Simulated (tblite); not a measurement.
# Run report: C5H10OSSi, geometry relaxation (part 2 of 2)

C5H10OSSi; GFN2-xTB geometry optimisation, gas phase (tblite 0.8.0). It belongs to a series of runs on one base structure; here: H on O replaced by allyl.

Geometry of the input (Å):
```
C  -2.8102  1.4694  0.6639
C  -2.1652  1.0583  -0.4340
C  -1.2872  -0.1719  -0.4795
O  -0.0090  0.2571  -0.9171
Si 1.1979  -0.8904  -0.9710
S  2.7220  -0.1235  -2.2595
C  1.9647  -1.2012  0.6534
C  1.9250  -0.3995  1.7356
H  -2.7611  0.9341  1.6089
H  -3.4281  2.3723  0.6372
H  -2.2436  1.6273  -1.3457
H  -1.2517  -0.6586  0.5015
H  -1.7333  -0.8681  -1.1981
H  0.6696  -2.1489  -1.5478
H  2.8887  1.0339  -1.5856
H  2.4998  -2.1434  0.7227
H  1.3981  0.5535  1.7288
H  2.4146  -0.6941  2.6548
```

## Trajectory as extended XYZ, continued
```
18
Properties=species:S:1:pos:R:3:forces:R:3 step=113 energy=-675.86354
C    -2.5308    1.5504    0.7195    0.0010   0.0040   0.0090
C    -1.9599    1.1017   -0.3815    0.0020   0.0150  -0.0020
C    -1.2602   -0.2159   -0.5035    0.0040   0.0070   0.0050
O     0.0119   -0.0133   -1.0668    0.0010   0.0090  -0.0050
Si    1.3105   -0.9758   -0.9853   -0.0120  -0.0130   0.0000
S     2.7203    0.1290   -2.1683    0.0200  -0.0080   0.0030
C     1.9565   -1.2305    0.7664   -0.0060   0.0040   0.0020
C     1.5924   -0.5116    1.8186    0.0000   0.0020   0.0130
H    -2.5408    0.9805    1.6348    0.0030  -0.0120  -0.0280
H    -3.0261    2.5058    0.7457    0.0010  -0.0030   0.0200
H    -1.9508    1.6972   -1.2841    0.0060  -0.0190  -0.0060
H    -1.1729   -0.7058    0.4713   -0.0010  -0.0040   0.0040
H    -1.8301   -0.8776   -1.1704    0.0020   0.0000   0.0060
H     1.1018   -2.2634   -1.6420   -0.0170  -0.0110  -0.0010
H     1.9955    1.2310   -2.2399   -0.0100   0.0250  -0.0140
H     2.7034   -2.0017    0.9064    0.0130   0.0010  -0.0020
H     0.8598    0.2770    1.7471   -0.0030   0.0130  -0.0240
H     2.0110   -0.6706    2.8005   -0.0050  -0.0100   0.0200
18
Properties=species:S:1:pos:R:3:forces:R:3 step=135 energy=-675.86671
C    -2.4656    1.5280    0.7692   -0.0020  -0.0030  -0.0070
C    -1.9261    1.1096   -0.3591   -0.0060  -0.0190  -0.0010
C    -1.2493   -0.2145   -0.5304    0.0160  -0.0020  -0.0140
O     0.0257   -0.0071   -1.0859   -0.0050   0.0160  -0.0110
Si    1.3335   -0.9532   -0.9741    0.0030   0.0010  -0.0190
S     2.7593    0.1724   -2.1181    0.0550  -0.0430   0.0180
C     1.9420   -1.1998    0.7912   -0.0080  -0.0130   0.0040
C     1.5114   -0.5050    1.8344   -0.0240   0.0050   0.0090
H    -2.4631    0.9206    1.6599   -0.0050   0.0030  -0.0080
H    -2.9459    2.4879    0.8431   -0.0030   0.0120   0.0210
H    -1.9231    1.7305   -1.2450    0.0000  -0.0150   0.0240
H    -1.1702   -0.7447    0.4243   -0.0050   0.0180  -0.0110
H    -1.8264   -0.8428   -1.2233    0.0010   0.0100   0.0020
H     1.1249   -2.2382   -1.6414    0.0100  -0.0110   0.0300
H     1.9170    1.1137   -2.4977   -0.0450   0.0460  -0.0190
H     2.7036   -1.9517    0.9523    0.0040  -0.0180   0.0000
H     0.7666    0.2683    1.7318   -0.0200   0.0130  -0.0060
H     1.8769   -0.6678    2.8371    0.0340   0.0000  -0.0130
18
Properties=species:S:1:pos:R:3:forces:R:3 step=158 energy=-675.86955
C    -2.4198    1.4788    0.8329   -0.0050  -0.0050   0.0000
C    -1.9037    1.1194   -0.3264    0.0030  -0.0070   0.0040
C    -1.2562   -0.2052   -0.5846    0.0040  -0.0040   0.0000
O     0.0217    0.0014   -1.1339    0.0070   0.0080  -0.0100
Si    1.3361   -0.9271   -0.9658    0.0030  -0.0050   0.0030
S     2.8025    0.2011   -2.0515    0.0000   0.0070  -0.0220
C     1.9013   -1.1663    0.8130    0.0040   0.0130   0.0150
C     1.4576   -0.4619    1.8444   -0.0070   0.0030   0.0070
H    -2.4219    0.8173    1.6838    0.0050  -0.0100   0.0000
H    -2.8771    2.4420    0.9766   -0.0050   0.0170   0.0010
H    -1.8979    1.7934   -1.1716    0.0040   0.0000   0.0060
H    -1.1852   -0.7904    0.3372   -0.0140  -0.0080   0.0020
H    -1.8491   -0.7777   -1.3113   -0.0020   0.0100   0.0030
H     1.1590   -2.2270   -1.6143   -0.0040  -0.0090  -0.0030
H     1.9357    0.9347   -2.7296    0.0070  -0.0030   0.0110
H     2.6575   -1.9210    0.9900   -0.0070   0.0050   0.0080
H     0.7150    0.3128    1.7282    0.0070  -0.0100  -0.0110
H     1.8158   -0.6179    2.8512    0.0010   0.0000  -0.0120
18
Properties=species:S:1:pos:R:3:forces:R:3 step=180 energy=-675.87348
C    -2.3511    1.3554    0.9601    0.0020  -0.0080  -0.0080
C    -1.8161    1.1308   -0.2246    0.0180   0.0030   0.0010
C    -1.2693   -0.1903   -0.6706    0.0030   0.0040  -0.0090
O     0.0209   -0.0149   -1.2025    0.0030   0.0020  -0.0100
Si    1.3426   -0.9163   -0.9631    0.0100   0.0110  -0.0050
S     2.8329    0.1849   -2.0459    0.0200  -0.0330   0.0190
C     1.8503   -1.0769    0.8405   -0.0110   0.0010   0.0110
C     1.3512   -0.3288    1.8136   -0.0140   0.0030   0.0120
H    -2.4411    0.5756    1.6995   -0.0010   0.0030  -0.0060
H    -2.7363    2.3228    1.2345    0.0110  -0.0180   0.0000
H    -1.7193    1.9220   -0.9554    0.0000  -0.0080   0.0070
H    -1.2515   -0.9055    0.1570   -0.0050   0.0030   0.0100
H    -1.9008   -0.6019   -1.4697   -0.0180   0.0000  -0.0010
H     1.1991   -2.2423   -1.5675   -0.0070  -0.0040   0.0020
H     2.0185    0.6173   -2.9923   -0.0210   0.0220  -0.0110
H     2.5935   -1.8225    1.0916    0.0110   0.0020  -0.0200
H     0.6140    0.4341    1.6189   -0.0130   0.0120   0.0070
H     1.6535   -0.4372    2.8440    0.0120   0.0040   0.0040
18
Properties=species:S:1:pos:R:3:forces:R:3 step=203 energy=-675.88285
C    -2.2281    1.0973    1.1031    0.0170  -0.0340  -0.0400
C    -1.6518    1.0921   -0.0843    0.0000   0.0290   0.0330
C    -1.3280   -0.1375   -0.8754   -0.0170   0.0080   0.0030
O    -0.0091   -0.0782   -1.3587   -0.0090  -0.0040   0.0300
Si    1.2888   -0.9406   -0.9226    0.0060   0.0070  -0.0020
S     2.8393   -0.0070   -2.0785    0.0060  -0.0340   0.0050
C     1.7807   -0.8809    0.8920   -0.0140   0.0000  -0.0060
C     1.2500   -0.0654    1.7910    0.0010   0.0180   0.0220
H    -2.5195    0.1843    1.5964   -0.0040  -0.0100  -0.0040
H    -2.4404    2.0128    1.6283   -0.0030  -0.0030  -0.0140
H    -1.3523    2.0132   -0.5645    0.0040   0.0210  -0.0020
H    -1.4855   -1.0404   -0.2775    0.0190   0.0120   0.0070
H    -1.9827   -0.1826   -1.7558   -0.0080  -0.0130  -0.0100
H     1.1380   -2.3300   -1.3600    0.0020  -0.0090   0.0130
H     2.0863    0.2420   -3.1363   -0.0080   0.0180  -0.0040
H     2.5664   -1.5548    1.2111    0.0010   0.0100  -0.0320
H     0.4683    0.6329    1.5389   -0.0120  -0.0010  -0.0220
H     1.5710   -0.0509    2.8211    0.0170  -0.0170   0.0230
18
Properties=species:S:1:pos:R:3:forces:R:3 step=225 energy=-675.88939
C    -2.2235    0.9349    1.1011   -0.0320   0.0180   0.0090
C    -1.6427    1.0933   -0.0727    0.0240  -0.0090  -0.0020
C    -1.3216   -0.0285   -1.0099    0.0070  -0.0050  -0.0080
O     0.0353   -0.0150   -1.3799   -0.0060   0.0030   0.0140
Si    1.2295   -0.9744   -0.8545    0.0130   0.0200  -0.0070
S     2.8502   -0.3739   -2.1283    0.0250  -0.0160   0.0190
C     1.8052   -0.7729    0.9243    0.0020   0.0040   0.0150
C     1.2742    0.0313    1.8337    0.0020   0.0090   0.0090
H    -2.5168   -0.0375    1.4627    0.0000   0.0060  -0.0010
H    -2.4435    1.7722    1.7419    0.0010  -0.0180   0.0040
H    -1.3436    2.0715   -0.4220    0.0190   0.0070  -0.0050
H    -1.5825   -0.9917   -0.5618   -0.0230   0.0030   0.0100
H    -1.8967    0.0984   -1.9362   -0.0040  -0.0130  -0.0100
H     0.9053   -2.3776   -1.1219   -0.0010  -0.0040   0.0020
H     2.1017    0.1755   -3.0668   -0.0250   0.0180  -0.0260
H     2.6717   -1.3606    1.2044   -0.0130   0.0030  -0.0060
H     0.4179    0.6517    1.6194    0.0110  -0.0280  -0.0090
H     1.6712    0.1094    2.8349    0.0000   0.0040  -0.0070
18
Properties=species:S:1:pos:R:3:forces:R:3 step=248 energy=-675.89391
C    -2.2859    1.0583    1.0588   -0.0030   0.0020   0.0020
C    -1.6105    1.0971   -0.0739   -0.0020   0.0000  -0.0030
C    -1.3080   -0.1031   -0.9168   -0.0010   0.0010  -0.0010
O     0.0231   -0.0835   -1.3648   -0.0030  -0.0030   0.0040
Si    1.2687   -1.0033   -0.8913    0.0000   0.0010   0.0020
S     2.8215   -0.2962   -2.1951   -0.0030   0.0070  -0.0050
C     1.8427   -0.8117    0.8902    0.0020  -0.0010   0.0000
C     1.2689   -0.0506    1.8107    0.0010  -0.0030  -0.0010
H    -2.6681    0.1331    1.4590   -0.0020   0.0030  -0.0020
H    -2.4938    1.9482    1.6278    0.0010  -0.0020  -0.0030
H    -1.2220    2.0269   -0.4664    0.0010  -0.0050   0.0030
H    -1.5184   -1.0245   -0.3653    0.0020   0.0030  -0.0020
H    -1.9401   -0.0832   -1.8153    0.0010   0.0020   0.0030
H     1.0099   -2.4136   -1.1873   -0.0020   0.0010   0.0010
H     2.0303    0.4161   -2.9793    0.0060  -0.0070   0.0010
H     2.7343   -1.3633    1.1628    0.0030   0.0030  -0.0010
H     0.3828    0.5269    1.5994   -0.0010  -0.0010   0.0020
H     1.6558    0.0329    2.8151    0.0010  -0.0010  -0.0010
```

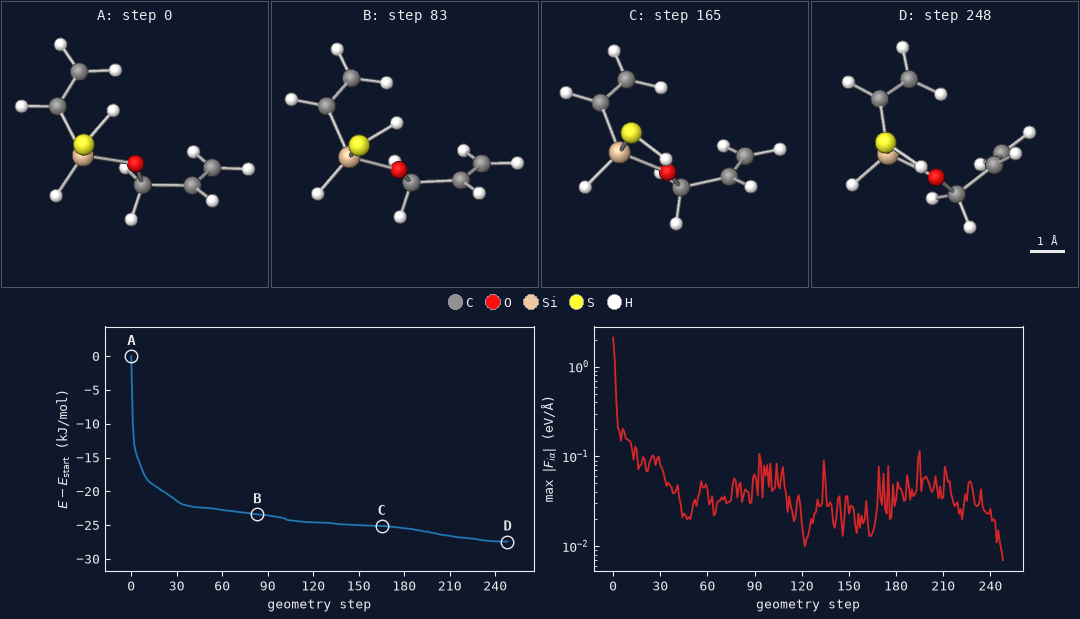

Figure 1. Frames of the relaxation (ball-and-stick view, seen at a tilt) above the curves, on which the letters mark them (steps are counted from 0).

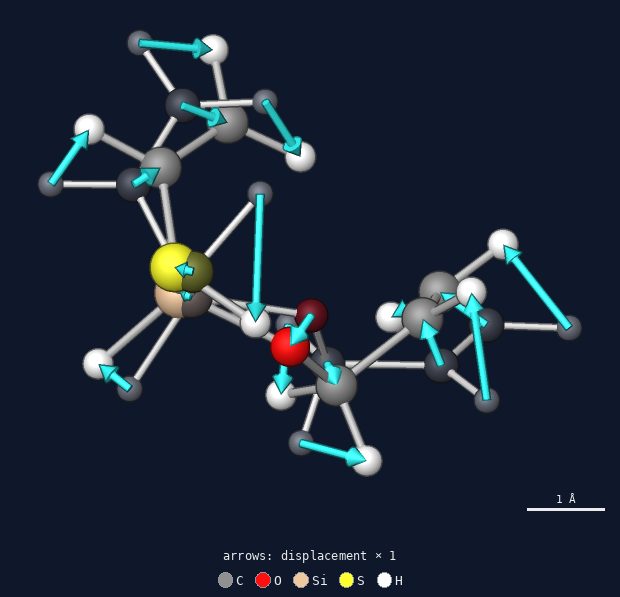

Figure 2. Start (faint) and end (solid) with the displacements as teal arrows, at true length (ball-and-stick view, seen at a tilt). The two geometries are laid on each other by the best rigid fit. The atom that moves furthest after the best rigid fit is H15 (1.71 Å). By element the largest moves are H 1.71 Å, C 0.75 Å, O 0.56 Å, S 0.26 Å, Si 0.17 Å. Distances before and after: Si5–C7 1.823 → 1.881 Å, O4–Si5 1.666 → 1.619 Å, S6–H15 1.350 → 1.322 Å, C7–C8 1.347 → 1.325 Å. Among the angles that change: C3–O4–Si5 117.0° → 128.9°, O4–Si5–S6 106.8° → 101.1°, C2–C3–O4 106.7° → 111.1°. Over 248 geometry steps the energy falls by 27.4 kJ/mol. Largest force component: 2.1 eV/Å at the start, 0.007 eV/Å at the end. (Atoms are counted from 1 in the order of the input.)

## Key numbers

| quantity | value |
| --- | --- |
| outcome | converged |
| total energy | −675.8939 eV |
| wall time | 6.8 s |
| peak memory | 0.18 GiB |

Hardware: one thread of Intel Xeon at 2.5 GHz. The host was shared with other jobs.
